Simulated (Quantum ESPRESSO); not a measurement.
# S K-edge XANES of CuS (Fm-3m), part 2 of 3

Aim: the near-edge shape at the S K edge of CuS (Fm-3m), and what the core hole does to it.

Quantum ESPRESSO 7.5; X-ray absorption near-edge structure, plane-wave PAW LDA, one-electron final states by a Lanczos continued fraction.

So far. Step 2 (Ground state of the crystal): The mesh shows no gap, so the system is treated as a metal and the core electron is put at the Fermi level (neutral cell). Step 3 (Spectrum without a core hole, S atom 2): Main maxima below 24 eV (height): 0.4 eV (1.92), 9.8 eV (2.24), 12.7 eV (1.06), 13.9 eV (1.02), 18.3 eV (1.01) and 19.6 eV (1.02). A K edge sees empty p states on the absorber.

### Step 6. The atom with a core hole

Level of this step: all-electron atom with a core hole and its PAW potential, LDA, scalar-relativistic (Quantum ESPRESSO).

The final state has one core electron fewer, so a PAW data set is made for an atom with that hole.

Input file S.lda-nl-kjpaw-1sch.ld1.in:

```
&input
   title='S', zed=16., rel=1, iswitch=3, dft='PZ',
   config='1s1 2s2 2p6 3s2 3p5 3d-1'
/
&inputp
   file_pseudopw='S.lda-nl-kjpaw-1sch.UPF', author='',
   lpaw=.true.,
   pseudotype=3,
   lloc=2,
   which_augfun='PSQ',
   rmatch_augfun_nc=.true.,
   nlcc=.true.,
   new_core_ps=.true.,
   rcore=1.5,
   tm=.true.,
   zval=7,
   lgipaw_reconstruction=.true., use_paw_as_gipaw=.true.
/
5
3S  1  0  2.00  0.00  1.50  1.70  0.0
3S  1  0  0.00  6.00  1.50  1.70  0.0
3P  2  1  5.00  0.00  1.50  1.70  0.0
3P  2  1  0.00  3.00  1.50  1.70  0.0
3D  3  2  0.00  1.50  1.60  1.60  0.0
```

Launch:

```bash
ld1.x < S.lda-nl-kjpaw-1sch.ld1.in > S.lda-nl-kjpaw-1sch.ld1.out
```

What it wrote:

```text
     [... banner and references ...]
PAW data will be used for GIPAW calculation
     --------------------------- All-electron run ----------------------------

     S
     scalar relativistic calculation

     atomic number is 16.00
     dft =PZ   lsd =0 sic =0 latt =0  beta=0.20 tr2=1.0E-14
     Exchange-correlation= PZ
                           (   1   1   0   0   0   0   0)
     mesh =1151 r(mesh) =  99.72449 a.u. xmin = -7.00 dx = 0.01250
     1 Ry =  13.60569312 eV, c = 137.03599908

     n l     nl                  e(Ry)          e(Ha)          e(eV)
     1 0     1S 1( 1.00)      -188.2481       -94.1240     -2561.2453
     2 0     2S 1( 2.00)       -17.7543        -8.8771      -241.5591
     2 1     2P 1( 6.00)       -14.1126        -7.0563      -192.0117
[...]
final scf error:  5.9E-15 reached in  31 iterations

     Etot =    -614.015646 Ry,    -307.007823 Ha,   -8354.108453 eV

     Ekin =     615.127413 Ry,     307.563707 Ha,    8369.234816 eV
     Encl =   -1500.848416 Ry,    -750.424208 Ha,  -20420.082973 eV
     Eh   =     312.508739 Ry,     156.254369 Ha,    4251.897998 eV
     Exc  =     -40.803382 Ry,     -20.401691 Ha,    -555.158293 eV

     normalization and overlap integrals

     s(1S/1S) =  1.000000  <r> =   0.0954  <r2> =    0.0122  r(max) =   0.0625
     s(1S/2S) = -0.001135
     s(1S/3S) = -0.000363
     s(2S/2S) =  1.000000  <r> =   0.4577  <r2> =    0.2488  r(max) =   0.3734
     s(2S/3S) = -0.000195
     s(2P/2P) =  1.000000  <r> =   0.4094  <r2> =    0.2087  r(max) =   0.3019
     s(2P/3P) = -0.000144
     s(3S/3S) =  1.000000  <r> =   1.5705  <r2> =    2.8774  r(max) =   1.3033
     s(3P/3P) =  1.000000  <r> =   1.8394  <r2> =    4.0846  r(max) =   1.4225

[...]
final scf error:  5.9E-15 reached in  31 iterations

     Etot =    -614.015646 Ry,    -307.007823 Ha,   -8354.108453 eV

     Ekin =     615.127413 Ry,     307.563707 Ha,    8369.234816 eV
     Encl =   -1500.848416 Ry,    -750.424208 Ha,  -20420.082973 eV
     Eh   =     312.508739 Ry,     156.254369 Ha,    4251.897998 eV
     Exc  =     -40.803382 Ry,     -20.401691 Ha,    -555.158293 eV

     normalization and overlap integrals

     s(1S/1S) =  1.000000  <r> =   0.0954  <r2> =    0.0122  r(max) =   0.0625
     s(1S/2S) = -0.001135
     s(1S/3S) = -0.000363
     s(2S/2S) =  1.000000  <r> =   0.4577  <r2> =    0.2488  r(max) =   0.3734
     s(2S/3S) = -0.000195
     s(2P/2P) =  1.000000  <r> =   0.4094  <r2> =    0.2087  r(max) =   0.3019
     s(2P/3P) = -0.000144
     s(3S/3S) =  1.000000  <r> =   1.5705  <r2> =    2.8774  r(max) =   1.3033
     s(3P/3P) =  1.000000  <r> =   1.8394  <r2> =    4.0846  r(max) =   1.4225

     ------------------------ End of All-electron run ------------------------

     ---------------------- Testing the pseudopotential ----------------------

     S
     scalar relativistic calculation

     atomic number is 16.00   valence charge is  7.00
     dft = SLA  PZ   NOGX NOGC   lsd =0 sic =0 latt =0  beta=0.20 tr2=1.0E-14
     mesh =1151 r(mesh) =  99.72449 xmin = -7.00 dx = 0.01250

     n l     nl             e AE (Ry)        e PS (Ry)    De AE-PS (Ry)
     1 0     3S   1( 2.00)       -1.45077       -1.45078        0.00000
     2 1     3P   1( 5.00)       -0.64806       -0.64807        0.00000

     eps = 1.5E-17  iter =  4

     Etot =    -614.015646 Ry,    -307.007823 Ha,   -8354.108453 eV
     Etotps =   -63.747696 Ry,     -31.873848 Ha,    -867.331583 eV

     Ekin =      38.094790 Ry,      19.047395 Ha,     518.306018 eV
     Encl =     -86.334792 Ry,     -43.167396 Ha,   -1174.644681 eV
     Ehrt =      25.295685 Ry,      12.647842 Ha,     344.165322 eV
     Ecxc =     -40.803378 Ry,     -20.401689 Ha,    -555.158243 eV
     (Ecc =      -0.176558 Ry,      -0.088279 Ha,      -2.402190 eV)

     ---------------------- End of pseudopotential test ----------------------
```

Elapsed: 0.65 s, on 1 MPI rank of Arm Neoverse V2, shared host; peak memory 0.12 GiB.

Removing the core electron and adding it to the valence shell costs the free atom 2471.4 eV.

### Step 7. Supercell with XCH, S atom 2

The holes are 6.0 Å apart. The excited electron is kept in the cell, where it fills the lowest empty states and screens the hole.

Input file scf.in:

```
&control
   calculation='scf', prefix='x', pseudo_dir='../pp', outdir='tmp', tprnfor=.true.
/
&system
   ibrav=0, nat=12, ntyp=3, nbnd=64
   ecutwfc=46, ecutrho=260
   occupations='smearing', smearing='mv', degauss=0.015
/
&electrons
   conv_thr=1.2e-07, electron_maxstep=120
   mixing_beta=0.5
/
ATOMIC_SPECIES
Cu 1.0 Cu.lda-dn-kjpaw.UPF
S0 1.0 S.lda-nl-kjpaw-1sch.UPF
S 1.0 S.lda-nl-kjpaw.UPF
CELL_PARAMETERS angstrom
  2.43990300 4.87980600 2.43990300
  4.87980600 -2.43990300 -2.43990300
  -2.43990300 4.87980600 -2.43990300
ATOMIC_POSITIONS crystal
Cu   0.00000000 0.00000000 0.00000000
Cu   0.50000000 0.33333333 0.16666667
Cu   0.00000000 0.66666667 0.33333333
Cu   0.00000000 0.33333333 0.66666667
Cu   0.50000000 0.66666667 0.83333333
Cu   0.50000000 0.00000000 0.50000000
S0   0.75000000 0.00000000 0.75000000
S    0.25000000 0.33333333 0.91666667
S    0.75000000 0.66666667 0.08333333
S    0.75000000 0.33333333 0.41666667
S    0.25000000 0.66666667 0.58333333
S    0.25000000 0.00000000 0.25000000
K_POINTS automatic
5 5 5 0 0 0
```

Launch:

```bash
OMP_NUM_THREADS=1 mpirun --oversubscribe --bind-to none -np 4 pw.x -nk 4 -in scf.in > scf.out
```

What it wrote:

```text
     [... banner and references ...]
[banner, memory and clock lines left out]
using ibrav=0 with symmetry is DISCOURAGED, use correct ibrav instead

     G-vector sticks info

     bravais-lattice index     =            0
     lattice parameter (alat)  =      11.2940  a.u.
     unit-cell volume          =    1176.2389 (a.u.)^3
     number of atoms/cell      =           12
     number of atomic types    =            3
     number of electrons       =       103.00
     number of Kohn-Sham states=           64
     kinetic-energy cutoff     =      46.0000  Ry
     charge density cutoff     =     260.0000  Ry
     scf convergence threshold =      1.2E-07
     mixing beta               =       0.5000
     number of iterations used =            8  plain     mixing
     Exchange-correlation= SLA  PZ   NOGX NOGC
                           (   1   1   0   0   0   0   0)

     celldm(1)=  11.293981  celldm(2)=   0.000000  celldm(3)=   0.000000
     celldm(4)=   0.000000  celldm(5)=   0.000000  celldm(6)=   0.000000

     crystal axes: (cart. coord. in units of alat)
               a(1) = (   0.408248   0.816497   0.408248 )
               a(2) = (   0.816497  -0.408248  -0.408248 )
               a(3) = (  -0.408248   0.816497  -0.408248 )

     reciprocal axes: (cart. coord. in units 2 pi/alat)
               b(1) = (  0.612372  0.612372  0.612372 )
               b(2) = (  0.816497 -0.000000 -0.816497 )
               b(3) = ( -0.204124  0.612372 -1.020621 )

     PseudoPot. #1 for Cu:     Pseudo is Projector augmented-wave + core cor, Zval = 11.0

     ../pp/S.lda-nl-kjpaw-1sch.UPF
     Pseudo is Projector augmented-wave + core cor, Zval =  7.0
[...]
iteration # 10     ecut=    46.00 Ry     beta= 0.50
     Davidson diagonalization with overlap
     ethr =  6.96E-10,  avg # of iterations =  3.0

     End of self-consistent calculation

          k = 0.0000 0.0000 0.0000 (  6239 PWs)   bands (ev):

    -6.5415  -4.5936  -3.1812  -2.9677  -2.9576  -2.9107   2.0416   2.7864
     2.9118   3.5369   3.6885   3.7804   4.3688   4.3869   4.7370   4.7893
     5.1029   5.1934   5.2995   5.3383   5.4433   6.6488   6.6533   6.6989
[...]
8.5576   8.6540   9.1463   9.2981  10.4165  10.4250  12.6146  13.2334
    13.2439  13.6636  14.1628  14.5425  15.7345  15.7368  16.0585  16.1218

     [... bands of 38 further k-points ...]

     the Fermi energy is     9.5458 ev

!    total energy              =   -1631.00290316 Ry
     total all-electron energy =    -24423.528835 Ry
     estimated scf accuracy    <       0.00000010 Ry
     smearing contrib. (-TS)   =      -0.00121407 Ry
     internal energy E=F+TS    =   -1631.00168908 Ry

     The total energy is F=E-TS. E is the sum of the following terms:
     one-electron contribution =    -235.98572462 Ry
     hartree contribution      =     235.89732753 Ry
     xc contribution           =    -294.70497231 Ry
     ewald contribution        =    -570.78698581 Ry
     one-center paw contrib.   =    -765.42133388 Ry

     convergence has been achieved in  10 iterations

     Forces acting on atoms (cartesian axes, Ry/au):

     atom    1 type  1   force =     0.00169843    0.01842847    0.00169843
     atom    2 type  1   force =    -0.00257776   -0.00263206   -0.01982860
     atom    3 type  1   force =     0.00257776    0.00263206    0.01982860
[...]
atom   11 type  3   force =     0.00859973   -0.00000000   -0.00859973
     atom   12 type  3   force =     0.00000000   -0.00000000   -0.00000000

     Total force =     0.051157     Total SCF correction =     0.000827

     XML data file, charge density, pseudopotentials, collected wavefunctions
```

The job ended after 1.7 min (4 MPI ranks; peak memory 0.25 GiB).

Energy with the hole: -332299.038 eV, cores included.

### Step 8. Spectrum with XCH, S atom 2

The Lanczos recursion gives the spectrum without computing empty bands; each polarisation needs a run of its own on the full k mesh. xe0 is set between filled and empty states, and states below it are cut, here at the Fermi level, which holds the excited electron. The file of filecore holds the core orbital, taken from the hole-free data set.

Input file xspectra.in:

```
&input_xspectra
   calculation='xanes_dipole', edge='K'
   prefix='x', outdir='tmp', xiabs=2, xe0=9.5458
   xonly_plot=.false., x_save_file='xanes.sav'
   xniter=3000, xcheck_conv=20, xerror=0.005
   xcoordcrys=.false., xepsilon(1)=1, xepsilon(2)=0, xepsilon(3)=0
/
&plot
   xnepoint=413, xemin=-10, xemax=45, terminator=.true., cut_occ_states=.true.
   xgamma=0.4
/
&pseudos
   filecore='../S.wfc'
/
&cut_occ
   cut_desmooth=0.1, cut_stepl=0.05, cut_stepu=0.05, cut_ierror=1e-5
/
5 6 6 0 0 0
```

xspectra_1.in, as its differences from xspectra.in of step 8:

```diff
@@ -5,3 +5,3 @@
    xniter=3000, xcheck_conv=20, xerror=0.005
-   xcoordcrys=.false., xepsilon(1)=1, xepsilon(2)=0, xepsilon(3)=0
+   xcoordcrys=.false., xepsilon(1)=0, xepsilon(2)=1, xepsilon(3)=0
 /
```

Launch:

```bash
OMP_NUM_THREADS=1 mpirun --oversubscribe --bind-to none -np 4 xspectra.x -nk 4 -in xspectra.in > xspectra.out
```

What it wrote:

```text
     [... banner and references ...]
Reading input_file

     calculation: xanes_dipole

     xepsilon  [cartesian coordinates]:   1.000000   0.000000   0.000000

     xonly_plot: FALSE
        => complete calculation: Lanczos + spectrum plot

     filecore (core-wavefunction file): ../S.wfc

     main plot parameters:
        cut_occ_states: TRUE
        gamma_mode:  constant
        -> using xgamma [eV]:  0.40
        xemin [eV]: -10.00
        xemax [eV]:  45.00
        xnepoint:  413
        xe0 [eV]:   9.545800 (energy zero read in input file)

     WARNING: variable ef_r is obsolete

                      Reading SCF save directory: x.save

     tmp/x.save/

     Exchange-correlation= PZ
                           (   1   1   0   0   0   0   0)

     G-vector sticks info

                           Getting the Fermi energy

     From SCF save directory:
        ehomo [eV]:    9.9105 (highest occupied level)
        elumo [eV]:    9.9350 (lowest occupied level)
        ef    [eV]:    9.9105

     -> ef (in eV) will be written in x_save_file

                           Energy zero of the spectrum

     -> ef will NOT be used as energy zero of the spectrum
       (because xe0 read in input file)

     G-vector sticks info

     bravais-lattice index     =            0
     lattice parameter (alat)  =      11.2940  a.u.
     unit-cell volume          =    1176.2389 (a.u.)^3
     number of atoms/cell      =           12
     number of atomic types    =            3
     number of electrons       =       103.00
     number of Kohn-Sham states=           64
     kinetic-energy cutoff     =      46.0000  Ry
     charge density cutoff     =     260.0000  Ry
     Exchange-correlation= PZ
                           (   1   1   0   0   0   0   0)

     celldm(1)=  11.293981  celldm(2)=   0.000000  celldm(3)=   0.000000
     celldm(4)=   0.000000  celldm(5)=   0.000000  celldm(6)=   0.000000

     crystal axes: (cart. coord. in units of alat)
               a(1) = (   0.408248   0.816497   0.408248 )
               a(2) = (   0.816497  -0.408248  -0.408248 )
               a(3) = (  -0.408248   0.816497  -0.408248 )

     reciprocal axes: (cart. coord. in units 2 pi/alat)
               b(1) = (  0.612372  0.612372  0.612372 )
               b(2) = (  0.816497 -0.000000 -0.816497 )
               b(3) = ( -0.204124  0.612372 -1.020621 )

     PseudoPot. #1 for Cu:     Pseudo is Projector augmented-wave + core cor, Zval = 11.0

     ../pp/S.lda-nl-kjpaw-1sch.UPF
     Pseudo is Projector augmented-wave + core cor, Zval =  7.0
     Shape of augmentation charge: PSQ
     Using radial grid of 1151 points,  4 beta functions with:
                l(1) =   0
                l(2) =   0
                l(3) =   1
                l(4) =   1
     Q(r) pseudized with 0 coefficients

     ../pp/S.lda-nl-kjpaw.UPF
     Pseudo is Projector augmented-wave + core cor, Zval =  6.0
     Shape of augmentation charge: PSQ
     Using radial grid of 1151 points,  4 beta functions with:
                l(1) =   0
                l(2) =   0
                l(3) =   1
                l(4) =   1
     Q(r) pseudized with 0 coefficients

     atomic species   valence    mass     pseudopotential
     Cu               11.00     1.00000     Cu( 1.00)
     S0                7.00     1.00000     S ( 1.00)
     S                 6.00     1.00000     S ( 1.00)

      4 Sym. Ops., with inversion, found

   Cartesian axes

     site n.     atom                  positions (alat units)
         1        Cu     tau(   1) = (   0.0000000   0.0000000   0.0000000  )
         2        Cu     tau(   2) = (   0.4082483   0.4082483   0.0000000  )
         3        Cu     tau(   3) = (   0.4082483  -0.0000000  -0.4082483  )
         4        Cu     tau(   4) = (  -0.0000000   0.4082483  -0.4082483  )
         5        Cu     tau(   5) = (   0.4082483   0.8164966  -0.4082483  )
         6        Cu     tau(   6) = (   0.0000000   0.8164966   0.0000000  )
         7        S0     tau(   7) = (  -0.0000000   1.2247449  -0.0000000  )
         8        S      tau(   8) = (  -0.0000000   0.8164966  -0.4082483  )
         9        S      tau(   9) = (   0.8164966   0.4082483   0.0000000  )
        10        S      tau(  10) = (   0.4082483   0.8164966   0.0000000  )
        11        S      tau(  11) = (   0.4082483   0.4082483  -0.4082483  )
        12        S      tau(  12) = (   0.0000000   0.4082483   0.0000000  )

     number of k points=   180  Marzari-Vanderbilt smearing, width (Ry)=  0.0150

     Number of k-points >= 100: set verbosity='high' to print them.

     Dense  grid:    83155 G-vectors     FFT dimensions: (  60,  60,  60)

     Smooth grid:    49741 G-vectors     FFT dimensions: (  50,  50,  50)

     The potential is recalculated from file :
     tmp/x.save/charge-density

     Starting wfcs are   78 atomic wfcs
     Checking if some PAW data can be deallocated...

               Reading core wavefunction file for the absorbing atom

     ../S.wfc successfully read

                              Attributing the PAW radii
                     for the absorbing atom [units: Bohr radius]

        PAW proj 1: r_paw(l= 0)= 2.55  (1.5*r_cut)
        PAW proj 2: r_paw(l= 0)= 2.55  (1.5*r_cut)
        PAW proj 3: r_paw(l= 1)= 2.55  (1.5*r_cut)
        PAW proj 4: r_paw(l= 1)= 2.55  (1.5*r_cut)

        NB: The calculation will not necessary use all these r_paw values.
            - For a edge in the electric-dipole approximation,
              only the r_paw(l=1) values are used.
            - For a K edge in the electric-quadrupole approximation,
              only the r_paw(l=2) values are used.

            - For a L2 or L3 edge in the electric-quadrupole approximation,

              all projectors (s, p and d) are used.

                          Starting XANES calculation
                     in the electric dipole approximation

     Method of calculation based on the Lanczos recursion algorithm
        - STEP 1: Construction of a kpoint-dependent Lanczos basis,
          in which the Hamiltonian is tridiagonal (each 'iter'
          corresponds to the calculation of one more Lanczos vector)
        - STEP 2: Calculation of the cross-section as a continued fraction
          averaged over the k-points.

     ... Begin STEP 1 ...

        Radial transition matrix element(s) used in the calculation of the
        initial vector of the Lanczos basis (|tilde{phi}_abs> normalized)
        | For PAW proj. (l=1) #1: radial matrix element =   0.020214495
        | For PAW proj. (l=1) #2: radial matrix element =   0.028470800

NB: the    45 k-point are not all listed below because npool=  4
        |-------------------------------------------------------------
        ! k-point #     1:  ( 0.0000,  0.0000,  0.0000),  0.0111,   1
        |-------------------------------------------------------------
 okvan= T
        |   Norm of the initial Lanczos vector: 0.19046905E-01
        |   Estimated error at iter     20:   1.00597081
        |   Estimated error at iter     40:   0.50188492
        |   Estimated error at iter     60:   0.32686251
        |   Estimated error at iter     80:   0.14346450
        |   Estimated error at iter    100:   0.11570234
[...]
!   => CONVERGED at iter    320 with error=  0.00428947
        |-------------------------------------------------------------
        ! k-point #     2:  (-0.0340,  0.1021, -0.1701),  0.0111,   1
        |-------------------------------------------------------------
 okvan= T
        |   Norm of the initial Lanczos vector: 0.19044265E-01
[...]
!   => CONVERGED at iter    400 with error=  0.00454453
        |-------------------------------------------------------------
     [... 42 further k-points ...]
        ! k-point #    45:  ( 0.1905,  0.3266, -0.3538),  0.0111,   1
        |-------------------------------------------------------------
 okvan= T
        |   Norm of the initial Lanczos vector: 0.19044394E-01
[...]
|   Estimated error at iter    360:   0.00767802
        |   Estimated error at iter    380:   0.00590850
        |   Estimated error at iter    400:   0.00926781
        !   => CONVERGED at iter    420 with error=  0.00359489

     Results of STEP 1 successfully written in x_save_file
     x_save_file name:
     ->  xanes.sav
     x_save_file version:  2

     ... End STEP 1 ...

     ... Begin STEP 2 ...

     The spectrum is calculated using the following parameters:
        xe0 [eV]:    9.5458
        the occupied states are elimintate from the spectrum
        xemin [eV]: -10.00
        xemax [eV]:  45.00
        xnepoint:  413
        constant broadening parameter [eV]:    0.400
        Core level energy [eV]:  -2472.
         (from electron binding energy of neutral atoms in X-ray data booklet)

     Cross-section successfully written in xanes.dat

     ... End STEP 2 ...

                                END JOB XSpectra
```

It took 3.7 min on 4 MPI ranks; peak memory 0.13 GiB; 15 min of CPU time.

The S K spectrum, S atom 2, excited-electron core hole (neutral cell) (energy from the energy zero of the input (xe0, at the border of filled and empty states); intensity scaled to a mean of 1 over the first 20 eV; the points at xe0, where the cut of filled states can leave a spike, are interpolated):

```csv
E (eV),intensity
-2.0,0.06
-0.5,0.25
1.0,0.50
2.5,0.27
4.0,0.76
5.5,1.02
7.0,1.63
8.5,2.09
10.0,1.59
11.5,0.85
13.0,0.94
14.5,0.67
16.0,0.64
17.5,1.03
19.0,0.93
20.5,0.86
22.0,0.82
23.5,0.63
25.0,0.72
26.5,0.88
28.0,0.87
29.5,0.93
31.0,0.69
```

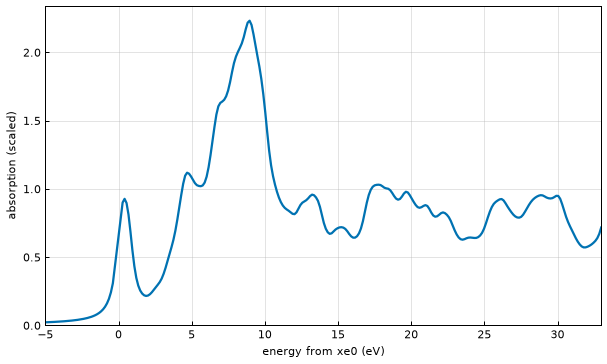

The S K edge, S atom 2, excited-electron core hole (neutral cell): main maxima at 4.7, 9.0 and 17.8 eV.

Main maxima below 24 eV (height): 0.4 eV (0.93), 4.7 eV (1.12), 9.0 eV (2.23), 13.2 eV (0.96), 17.8 eV (1.03) and 19.6 eV (0.98). 

The total-energy difference is 2473.58 eV. One term is added: -16.82 eV, since the hole is spin-paired here and a spin-polarised one costs that much less in the free atom (computed apart). The photon energy is then 2456.76 eV. The functional leaves an error in such absolute values: in the free atom LDA prices this hole 9.1 eV below PBE (computed apart), and PBE is itself good to a few eV.

(Continued in part 3 of 3.)

[Banner, clock and machine lines of the logs are left out without a mark of their own.]

[Logs are printed without paths, hosts, clocks, repeated set-up lines and the standing remarks that a program may print on its own settings, such as how far it seeks lower states.]

[Hosts, paths, dates, database ids (printed as entryN), source tags and the programs' standing remarks are cut or masked in the printed files.]

[Lists of maxima count a maximum above −3 eV only where it reaches 4 % of the highest in the window and stands out from its surroundings by 2 % of it (1.5 % where it reaches 55 %); shoulders and weaker maxima are passed over, and of the rest the first, up to two pre-edge ones and the few strongest are named.]
